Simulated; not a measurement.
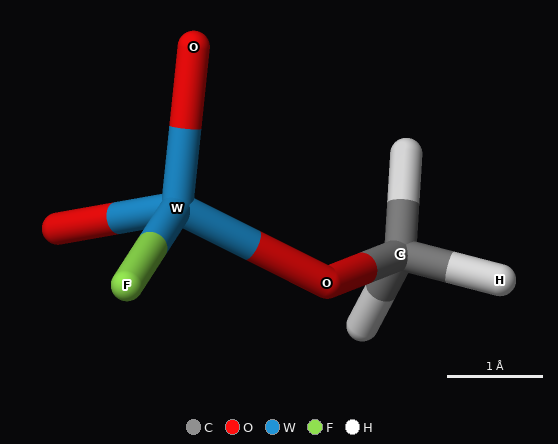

*The input geometry (stick view, seen at a tilt). Sticks mark near contacts.*

Bond lengths as drawn: C–H 1.10 to 1.11 Å, C–O 1.43 Å, F–W 1.88 Å and O–W 1.71 to 1.89 Å.

Molecular dynamics of CH3FO3W (part 1 of 3)

- system: CH3FO3W, SMILES C[O][W](=[O])(=[O])[F]
- method: RKS PBE/def2-SVP

It belongs to a series of runs on one base structure; here: dynamics from the last frame of an earlier run.

**Input file**
```yaml
crystal:
  periodic: [false, false, false]
  atoms:
    - { symbol: C, position_ang: [0.125455, -1.299088, 0.761635] }
    - { symbol: O, position_ang: [-0.302893, 0.061334, 0.651097] }
    - { symbol: W, position_ang: [-0.121162, 1.290048, -0.771994] }
    - { symbol: O, position_ang: [-0.961221, 0.687228, -2.135208] }
    - { symbol: O, position_ang: [1.510212, 1.439378, -1.260792] }
    - { symbol: F, position_ang: [-0.870482, 2.948947, -0.315575] }
    - { symbol: H, position_ang: [0.314433, -1.523007, 1.825261] }
    - { symbol: H, position_ang: [-0.802711, -1.833606, 0.488515] }
    - { symbol: H, position_ang: [1.069603, -1.597753, 0.265223] }
basis:
  gaussian: { orbitals: def2-SVP }
hamiltonian:
  xc: pbe
md:
  timestep: 0.5
  n_steps: 250
  ensemble: nvt_nose_hoover
  temperature: 300.0
  initial_velocities: maxwell_boltzmann
  seed: 473042
  nose_hoover: { tau: 50.0, chain_length: 1 }
scf:
  lower_state_search: "off"
```

Command:
```bash
dft run input.yaml --threads 4 --pin off --max-ram 5120MiB --backend cpu --events-out ev --progress --plain --runs-dir out
```

**Output**
```
Engine: dft, aarch64-unknown-linux-gnu
Functional definition: PBE
  parameter kappa = 0.804
  parameter beta = 0.06672455060314922
  exchange = pbe_x(kappa = kappa, mu = beta*pi^2/3)
  correlation = pbe_c(beta = beta)
these checks for a lower state are left out or cut short: stability, starts, cluster_reference, orbital_swaps, neighbouring_geometries, increment
1216 factors; their error is unknown
mean field evaluation 1: about -11735.6734 eV, gradient 1.1e2 eV
mean field evaluation 2: about -11390.3027 eV, gradient 3.5e2 eV
mean field evaluation 4: about -11755.1621 eV, gradient 4.1e1 eV
mean field evaluation 8: about -11758.3884 eV, gradient 2.6e0 eV
mean field evaluation 16: about -11758.3397 eV, gradient 8.1e-3 eV
mean field -11758.33974740 eV, -432.1110156279 hartree, gradient 2.5e-6 eV, S^2 0.000000; 0 other end points of the search recorded, 0 dependent functions left out
the calculation of the forces begins
reference -11758.33981128 eV, -432.1110179756 hartree; 28, 28 occupied and 89, 89 virtual orbitals, 1216 factors
md step     0: t =     0.00 fs  T =   300.0 K  F+E_penalty+E_count = -11758.33974740 eV  E_kin = 0.271446 eV  conserved = -11758.06830140 eV  (23 SCF iters)
these checks for a lower state are left out or cut short: stability, starts, cluster_reference, orbital_swaps, neighbouring_geometries, increment
1216 factors; their error is unknown
mean field evaluation 32: about -11758.3283 eV, gradient 1.5e-6 eV
mean field -11758.32825464 eV, -432.1105932770 hartree, gradient 1.5e-6 eV, S^2 0.000000; 0 other end points of the search recorded, 0 dependent functions left out
the calculation of the forces begins
reference -11758.32831853 eV, -432.1105956246 hartree; 28, 28 occupied and 89, 89 virtual orbitals, 1216 factors
md step     1: t =     0.50 fs  T =   287.4 K  F+E_penalty+E_count = -11758.32825464 eV  E_kin = 0.260087 eV  conserved = -11758.06816759 eV  (25 SCF iters)
[... from here on the SCF iterations and repeated set-up lines of each step are left out, up to the last step ...]
md step     2: t =     1.00 fs  T =   271.4 K  F+E_penalty+E_count = -11758.31344578 eV  E_kin = 0.245582 eV  conserved = -11758.06786658 eV  (24 SCF iters)
md step     3: t =     1.50 fs  T =   257.1 K  F+E_penalty+E_count = -11758.30012347 eV  E_kin = 0.232630 eV  conserved = -11758.06750282 eV  (24 SCF iters)
md step     4: t =     2.00 fs  T =   250.6 K  F+E_penalty+E_count = -11758.29397955 eV  E_kin = 0.226770 eV  conserved = -11758.06723185 eV  (25 SCF iters)
md step     5: t =     2.50 fs  T =   256.5 K  F+E_penalty+E_count = -11758.29921552 eV  E_kin = 0.232076 eV  conserved = -11758.06718232 eV  (25 SCF iters)
md step     6: t =     3.00 fs  T =   275.5 K  F+E_penalty+E_count = -11758.31659793 eV  E_kin = 0.249289 eV  conserved = -11758.06738008 eV  (25 SCF iters)
md step     7: t =     3.50 fs  T =   304.4 K  F+E_penalty+E_count = -11758.34305484 eV  E_kin = 0.275423 eV  conserved = -11758.06773711 eV  (25 SCF iters)
md step     8: t =     4.00 fs  T =   337.1 K  F+E_penalty+E_count = -11758.37298484 eV  E_kin = 0.305016 eV  conserved = -11758.06811110 eV  (25 SCF iters)
md step     9: t =     4.50 fs  T =   367.1 K  F+E_penalty+E_count = -11758.40040734 eV  E_kin = 0.332196 eV  conserved = -11758.06838698 eV  (25 SCF iters)
md step    10: t =     5.00 fs  T =   389.5 K  F+E_penalty+E_count = -11758.42078062 eV  E_kin = 0.352463 eV  conserved = -11758.06851363 eV  (25 SCF iters)
md step    11: t =     5.50 fs  T =   401.8 K  F+E_penalty+E_count = -11758.43186746 eV  E_kin = 0.363566 eV  conserved = -11758.06849791 eV  (24 SCF iters)
md step    12: t =     6.00 fs  T =   403.9 K  F+E_penalty+E_count = -11758.43370461 eV  E_kin = 0.365501 eV  conserved = -11758.06837623 eV  (24 SCF iters)
md step    13: t =     6.50 fs  T =   397.9 K  F+E_penalty+E_count = -11758.42806887 eV  E_kin = 0.359999 eV  conserved = -11758.06819316 eV  (25 SCF iters)
md step    14: t =     7.00 fs  T =   386.6 K  F+E_penalty+E_count = -11758.41776960 eV  E_kin = 0.349829 eV  conserved = -11758.06799372 eV  (25 SCF iters)
md step    15: t =     7.50 fs  T =   373.6 K  F+E_penalty+E_count = -11758.40590913 eV  E_kin = 0.338051 eV  conserved = -11758.06782299 eV  (25 SCF iters)
md step    16: t =     8.00 fs  T =   361.7 K  F+E_penalty+E_count = -11758.39514496 eV  E_kin = 0.327284 eV  conserved = -11758.06772367 eV  (25 SCF iters)
md step    17: t =     8.50 fs  T =   352.6 K  F+E_penalty+E_count = -11758.38700942 eV  E_kin = 0.319033 eV  conserved = -11758.06772743 eV  (25 SCF iters)
md step    18: t =     9.00 fs  T =   346.2 K  F+E_penalty+E_count = -11758.38142550 eV  E_kin = 0.313213 eV  conserved = -11758.06784249 eV  (25 SCF iters)
md step    19: t =     9.50 fs  T =   340.5 K  F+E_penalty+E_count = -11758.37660569 eV  E_kin = 0.308063 eV  conserved = -11758.06804356 eV  (25 SCF iters)
md step    20: t =    10.00 fs  T =   332.2 K  F+E_penalty+E_count = -11758.36947923 eV  E_kin = 0.300576 eV  conserved = -11758.06827012 eV  (25 SCF iters)
md step    21: t =    10.50 fs  T =   317.7 K  F+E_penalty+E_count = -11758.35666561 eV  E_kin = 0.287462 eV  conserved = -11758.06843517 eV  (25 SCF iters)
md step    22: t =    11.00 fs  T =   294.5 K  F+E_penalty+E_count = -11758.33583815 eV  E_kin = 0.266491 eV  conserved = -11758.06844772 eV  (25 SCF iters)
md step    23: t =    11.50 fs  T =   262.9 K  F+E_penalty+E_count = -11758.30710674 eV  E_kin = 0.237839 eV  conserved = -11758.06825045 eV  (24 SCF iters)
md step    24: t =    12.00 fs  T =   226.4 K  F+E_penalty+E_count = -11758.27382919 eV  E_kin = 0.204849 eV  conserved = -11758.06786482 eV  (24 SCF iters)
md step    25: t =    12.50 fs  T =   191.8 K  F+E_penalty+E_count = -11758.24218910 eV  E_kin = 0.173585 eV  conserved = -11758.06741357 eV  (24 SCF iters)
md step    26: t =    13.00 fs  T =   166.8 K  F+E_penalty+E_count = -11758.21925585 eV  E_kin = 0.150929 eV  conserved = -11758.06708386 eV  (23 SCF iters)
md step    27: t =    13.50 fs  T =   156.8 K  F+E_penalty+E_count = -11758.21014434 eV  E_kin = 0.141842 eV  conserved = -11758.06702486 eV  (24 SCF iters)
md step    28: t =    14.00 fs  T =   162.7 K  F+E_penalty+E_count = -11758.21577922 eV  E_kin = 0.147229 eV  conserved = -11758.06725282 eV  (24 SCF iters)
md step    29: t =    14.50 fs  T =   180.9 K  F+E_penalty+E_count = -11758.23264767 eV  E_kin = 0.163699 eV  conserved = -11758.06764312 eV  (24 SCF iters)
md step    30: t =    15.00 fs  T =   204.8 K  F+E_penalty+E_count = -11758.25464703 eV  E_kin = 0.185328 eV  conserved = -11758.06801887 eV  (24 SCF iters)
md step    31: t =    15.50 fs  T =   227.9 K  F+E_penalty+E_count = -11758.27576906 eV  E_kin = 0.206237 eV  conserved = -11758.06825044 eV  (24 SCF iters)
md step    32: t =    16.00 fs  T =   246.0 K  F+E_penalty+E_count = -11758.29213620 eV  E_kin = 0.222586 eV  conserved = -11758.06829877 eV  (24 SCF iters)
md step    33: t =    16.50 fs  T =   257.8 K  F+E_penalty+E_count = -11758.30270071 eV  E_kin = 0.233293 eV  conserved = -11758.06819683 eV  (23 SCF iters)
md step    34: t =    17.00 fs  T =   264.8 K  F+E_penalty+E_count = -11758.30881466 eV  E_kin = 0.239641 eV  conserved = -11758.06801083 eV  (23 SCF iters)
md step    35: t =    17.50 fs  T =   270.0 K  F+E_penalty+E_count = -11758.31323026 eV  E_kin = 0.244312 eV  conserved = -11758.06781088 eV  (24 SCF iters)
md step    36: t =    18.00 fs  T =   276.6 K  F+E_penalty+E_count = -11758.31898843 eV  E_kin = 0.250284 eV  conserved = -11758.06765830 eV  (24 SCF iters)
md step    37: t =    18.50 fs  T =   287.2 K  F+E_penalty+E_count = -11758.32843354 eV  E_kin = 0.259857 eV  conserved = -11758.06759830 eV  (24 SCF iters)
md step    38: t =    19.00 fs  T =   302.7 K  F+E_penalty+E_count = -11758.34248174 eV  E_kin = 0.273921 eV  conserved = -11758.06765471 eV  (24 SCF iters)
md step    39: t =    19.50 fs  T =   322.3 K  F+E_penalty+E_count = -11758.36024168 eV  E_kin = 0.291588 eV  conserved = -11758.06782425 eV  (24 SCF iters)
md step    40: t =    20.00 fs  T =   342.9 K  F+E_penalty+E_count = -11758.37907405 eV  E_kin = 0.310247 eV  conserved = -11758.06807458 eV  (24 SCF iters)
md step    41: t =    20.50 fs  T =   360.4 K  F+E_penalty+E_count = -11758.39511469 eV  E_kin = 0.326086 eV  conserved = -11758.06834823 eV  (24 SCF iters)
md step    42: t =    21.00 fs  T =   370.2 K  F+E_penalty+E_count = -11758.40419507 eV  E_kin = 0.335005 eV  conserved = -11758.06857147 eV  (24 SCF iters)
md step    43: t =    21.50 fs  T =   368.9 K  F+E_penalty+E_count = -11758.40301096 eV  E_kin = 0.333772 eV  conserved = -11758.06866783 eV  (24 SCF iters)
md step    44: t =    22.00 fs  T =   355.0 K  F+E_penalty+E_count = -11758.39030959 eV  E_kin = 0.321191 eV  conserved = -11758.06857929 eV  (24 SCF iters)
md step    45: t =    22.50 fs  T =   330.4 K  F+E_penalty+E_count = -11758.36774993 eV  E_kin = 0.298933 eV  conserved = -11758.06829618 eV  (23 SCF iters)
md step    46: t =    23.00 fs  T =   300.1 K  F+E_penalty+E_count = -11758.33997616 eV  E_kin = 0.271581 eV  conserved = -11758.06788600 eV  (23 SCF iters)
md step    47: t =    23.50 fs  T =   271.4 K  F+E_penalty+E_count = -11758.31351047 eV  E_kin = 0.245523 eV  conserved = -11758.06748917 eV  (24 SCF iters)
md step    48: t =    24.00 fs  T =   250.7 K  F+E_penalty+E_count = -11758.29456272 eV  E_kin = 0.226813 eV  conserved = -11758.06726562 eV  (24 SCF iters)
md step    49: t =    24.50 fs  T =   241.9 K  F+E_penalty+E_count = -11758.28661820 eV  E_kin = 0.218850 eV  conserved = -11758.06730363 eV  (24 SCF iters)
md step    50: t =    25.00 fs  T =   244.4 K  F+E_penalty+E_count = -11758.28911986 eV  E_kin = 0.221120 eV  conserved = -11758.06756450 eV  (24 SCF iters)
md step    51: t =    25.50 fs  T =   253.9 K  F+E_penalty+E_count = -11758.29803657 eV  E_kin = 0.229726 eV  conserved = -11758.06791217 eV  (25 SCF iters)
md step    52: t =    26.00 fs  T =   264.5 K  F+E_penalty+E_count = -11758.30790671 eV  E_kin = 0.239357 eV  conserved = -11758.06819782 eV  (25 SCF iters)
md step    53: t =    26.50 fs  T =   271.3 K  F+E_penalty+E_count = -11758.31412290 eV  E_kin = 0.245493 eV  conserved = -11758.06833085 eV  (25 SCF iters)
md step    54: t =    27.00 fs  T =   271.7 K  F+E_penalty+E_count = -11758.31438853 eV  E_kin = 0.245852 eV  conserved = -11758.06829615 eV  (24 SCF iters)
md step    55: t =    27.50 fs  T =   266.1 K  F+E_penalty+E_count = -11758.30903807 eV  E_kin = 0.240730 eV  conserved = -11758.06813078 eV  (25 SCF iters)
md step    56: t =    28.00 fs  T =   257.0 K  F+E_penalty+E_count = -11758.30051829 eV  E_kin = 0.232514 eV  conserved = -11758.06789420 eV  (25 SCF iters)
md step    57: t =    28.50 fs  T =   248.4 K  F+E_penalty+E_count = -11758.29246808 eV  E_kin = 0.224778 eV  conserved = -11758.06765032 eV  (25 SCF iters)
md step    58: t =    29.00 fs  T =   244.5 K  F+E_penalty+E_count = -11758.28869473 eV  E_kin = 0.221274 eV  conserved = -11758.06745842 eV  (25 SCF iters)
md step    59: t =    29.50 fs  T =   248.6 K  F+E_penalty+E_count = -11758.29220507 eV  E_kin = 0.224959 eV  conserved = -11758.06736811 eV  (25 SCF iters)
md step    60: t =    30.00 fs  T =   262.2 K  F+E_penalty+E_count = -11758.30440555 eV  E_kin = 0.237214 eV  conserved = -11758.06741020 eV  (25 SCF iters)
md step    61: t =    30.50 fs  T =   284.4 K  F+E_penalty+E_count = -11758.32461332 eV  E_kin = 0.257351 eV  conserved = -11758.06758855 eV  (25 SCF iters)
md step    62: t =    31.00 fs  T =   312.3 K  F+E_penalty+E_count = -11758.35000905 eV  E_kin = 0.282582 eV  conserved = -11758.06787542 eV  (24 SCF iters)
md step    63: t =    31.50 fs  T =   340.9 K  F+E_penalty+E_count = -11758.37609605 eV  E_kin = 0.308460 eV  conserved = -11758.06821432 eV  (24 SCF iters)
md step    64: t =    32.00 fs  T =   364.5 K  F+E_penalty+E_count = -11758.39762765 eV  E_kin = 0.329812 eV  conserved = -11758.06852538 eV  (24 SCF iters)
md step    65: t =    32.50 fs  T =   378.0 K  F+E_penalty+E_count = -11758.40989117 eV  E_kin = 0.342009 eV  conserved = -11758.06871696 eV  (23 SCF iters)
md step    66: t =    33.00 fs  T =   378.4 K  F+E_penalty+E_count = -11758.41014760 eV  E_kin = 0.342385 eV  conserved = -11758.06870658 eV  (23 SCF iters)
md step    67: t =    33.50 fs  T =   366.3 K  F+E_penalty+E_count = -11758.39887404 eV  E_kin = 0.331452 eV  conserved = -11758.06845761 eV  (23 SCF iters)
md step    68: t =    34.00 fs  T =   346.3 K  F+E_penalty+E_count = -11758.38023516 eV  E_kin = 0.313320 eV  conserved = -11758.06802319 eV  (24 SCF iters)
md step    69: t =    34.50 fs  T =   325.8 K  F+E_penalty+E_count = -11758.36115500 eV  E_kin = 0.294761 eV  conserved = -11758.06756136 eV  (25 SCF iters)
md step    70: t =    35.00 fs  T =   312.5 K  F+E_penalty+E_count = -11758.34884538 eV  E_kin = 0.282787 eV  conserved = -11758.06727705 eV  (24 SCF iters)
md step    71: t =    35.50 fs  T =   311.3 K  F+E_penalty+E_count = -11758.34770316 eV  E_kin = 0.281664 eV  conserved = -11758.06730486 eV  (25 SCF iters)
md step    72: t =    36.00 fs  T =   321.6 K  F+E_penalty+E_count = -11758.35730982 eV  E_kin = 0.291003 eV  conserved = -11758.06761820 eV  (25 SCF iters)
md step    73: t =    36.50 fs  T =   338.3 K  F+E_penalty+E_count = -11758.37282767 eV  E_kin = 0.306131 eV  conserved = -11758.06805111 eV  (25 SCF iters)
md step    74: t =    37.00 fs  T =   354.2 K  F+E_penalty+E_count = -11758.38748185 eV  E_kin = 0.320464 eV  conserved = -11758.06840990 eV  (25 SCF iters)
md step    75: t =    37.50 fs  T =   362.9 K  F+E_penalty+E_count = -11758.39551998 eV  E_kin = 0.328365 eV  conserved = -11758.06857421 eV  (25 SCF iters)
md step    76: t =    38.00 fs  T =   361.5 K  F+E_penalty+E_count = -11758.39413949 eV  E_kin = 0.327049 eV  conserved = -11758.06852364 eV  (24 SCF iters)
md step    77: t =    38.50 fs  T =   350.4 K  F+E_penalty+E_count = -11758.38391082 eV  E_kin = 0.317037 eV  conserved = -11758.06830722 eV  (24 SCF iters)
md step    78: t =    39.00 fs  T =   333.2 K  F+E_penalty+E_count = -11758.36808697 eV  E_kin = 0.301508 eV  conserved = -11758.06800272 eV  (24 SCF iters)
md step    79: t =    39.50 fs  T =   315.1 K  F+E_penalty+E_count = -11758.35139599 eV  E_kin = 0.285112 eV  conserved = -11758.06769234 eV  (24 SCF iters)
md step    80: t =    40.00 fs  T =   301.3 K  F+E_penalty+E_count = -11758.33871490 eV  E_kin = 0.272653 eV  conserved = -11758.06745254 eV  (24 SCF iters)
md step    81: t =    40.50 fs  T =   296.0 K  F+E_penalty+E_count = -11758.33382422 eV  E_kin = 0.267852 eV  conserved = -11758.06734572 eV  (25 SCF iters)
md step    82: t =    41.00 fs  T =   301.0 K  F+E_penalty+E_count = -11758.33840219 eV  E_kin = 0.272351 eV  conserved = -11758.06740757 eV  (25 SCF iters)
md step    83: t =    41.50 fs  T =   315.2 K  F+E_penalty+E_count = -11758.35146361 eV  E_kin = 0.285167 eV  conserved = -11758.06763440 eV  (25 SCF iters)
md step    84: t =    42.00 fs  T =   334.6 K  F+E_penalty+E_count = -11758.36943569 eV  E_kin = 0.302773 eV  conserved = -11758.06797867 eV  (25 SCF iters)
md step    85: t =    42.50 fs  T =   353.5 K  F+E_penalty+E_count = -11758.38693360 eV  E_kin = 0.319863 eV  conserved = -11758.06835600 eV  (25 SCF iters)
md step    86: t =    43.00 fs  T =   365.5 K  F+E_penalty+E_count = -11758.39811745 eV  E_kin = 0.330698 eV  conserved = -11758.06866132 eV  (24 SCF iters)
md step    87: t =    43.50 fs  T =   365.6 K  F+E_penalty+E_count = -11758.39836858 eV  E_kin = 0.330762 eV  conserved = -11758.06879002 eV  (25 SCF iters)
md step    88: t =    44.00 fs  T =   351.9 K  F+E_penalty+E_count = -11758.38592424 eV  E_kin = 0.318369 eV  conserved = -11758.06866803 eV  (25 SCF iters)
md step    89: t =    44.50 fs  T =   326.8 K  F+E_penalty+E_count = -11758.36297474 eV  E_kin = 0.295717 eV  conserved = -11758.06829351 eV  (25 SCF iters)
md step    90: t =    45.00 fs  T =   297.0 K  F+E_penalty+E_count = -11758.33558966 eV  E_kin = 0.268777 eV  conserved = -11758.06777234 eV  (25 SCF iters)
md step    91: t =    45.50 fs  T =   271.4 K  F+E_penalty+E_count = -11758.31199339 eV  E_kin = 0.245579 eV  conserved = -11758.06730500 eV  (24 SCF iters)
md step    92: t =    46.00 fs  T =   257.7 K  F+E_penalty+E_count = -11758.29946907 eV  E_kin = 0.233204 eV  conserved = -11758.06709565 eV  (24 SCF iters)
md step    93: t =    46.50 fs  T =   259.5 K  F+E_penalty+E_count = -11758.30127702 eV  E_kin = 0.234826 eV  conserved = -11758.06722897 eV  (25 SCF iters)
md step    94: t =    47.00 fs  T =   274.6 K  F+E_penalty+E_count = -11758.31538437 eV  E_kin = 0.248499 eV  conserved = -11758.06761613 eV  (25 SCF iters)
md step    95: t =    47.50 fs  T =   296.6 K  F+E_penalty+E_count = -11758.33577168 eV  E_kin = 0.268393 eV  conserved = -11758.06806285 eV  (25 SCF iters)
md step    96: t =    48.00 fs  T =   317.8 K  F+E_penalty+E_count = -11758.35535231 eV  E_kin = 0.287595 eV  conserved = -11758.06839142 eV  (25 SCF iters)
md step    97: t =    48.50 fs  T =   332.4 K  F+E_penalty+E_count = -11758.36872630 eV  E_kin = 0.300787 eV  conserved = -11758.06851708 eV  (25 SCF iters)
md step    98: t =    49.00 fs  T =   337.8 K  F+E_penalty+E_count = -11758.37359333 eV  E_kin = 0.305661 eV  conserved = -11758.06844669 eV  (24 SCF iters)
md step    99: t =    49.50 fs  T =   334.8 K  F+E_penalty+E_count = -11758.37076005 eV  E_kin = 0.302965 eV  conserved = -11758.06823809 eV  (23 SCF iters)
md step   100: t =    50.00 fs  T =   326.8 K  F+E_penalty+E_count = -11758.36330159 eV  E_kin = 0.295703 eV  conserved = -11758.06796385 eV  (24 SCF iters)
md step   101: t =    50.50 fs  T =   318.3 K  F+E_penalty+E_count = -11758.35542627 eV  E_kin = 0.288017 eV  conserved = -11758.06769412 eV  (24 SCF iters)
md step   102: t =    51.00 fs  T =   313.9 K  F+E_penalty+E_count = -11758.35133405 eV  E_kin = 0.284044 eV  conserved = -11758.06749222 eV  (25 SCF iters)
md step   103: t =    51.50 fs  T =   317.1 K  F+E_penalty+E_count = -11758.35418445 eV  E_kin = 0.286893 eV  conserved = -11758.06740838 eV  (25 SCF iters)
md step   104: t =    52.00 fs  T =   329.2 K  F+E_penalty+E_count = -11758.36528580 eV  E_kin = 0.297842 eV  conserved = -11758.06747000 eV  (25 SCF iters)
md step   105: t =    52.50 fs  T =   349.1 K  F+E_penalty+E_count = -11758.38365983 eV  E_kin = 0.315912 eV  conserved = -11758.06767308 eV  (25 SCF iters)
```

The PBE/def2-SVP dynamics run behind this (9 atoms in its input) took 6.2 min of wall time on 4 threads of Arm Neoverse N1, with a peak memory of 0.17 GiB. The host was shared with other jobs. The program was a development build.
